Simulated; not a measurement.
# Ta on the Si site in SiC: how the atoms around it move

Ta on the Si site in SiC, a crystal with space group F4̄3m: charge state −1, in a supercell of 54 atoms. The atoms were relaxed with r²SCAN.

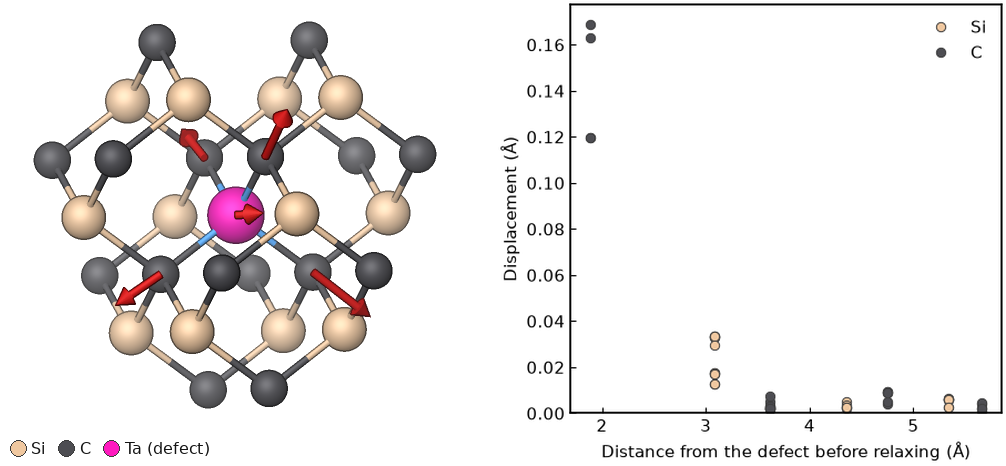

Left: the surroundings of the defect before relaxing, with arrows 9 times as long as the displacements. Right: how far each other atom moves.

The nearest neighbours of the Ta atom are four C. Their distance from it grows from 1.89 to 2.03 Å on average. The largest displacement of another atom is 0.17 Å; beyond 4.6 Å, half the shortest distance between a defect and its periodic image, no atom moves by more than 0.01 Å.

Cost of the run (relaxation of atoms, r2SCAN, TaSi26C27, 54 atoms, charge -1, k-mesh 2×2×2, cutoff 500 eV): 3 min of wall time on 4 threads of Arm Neoverse V1, shared host.
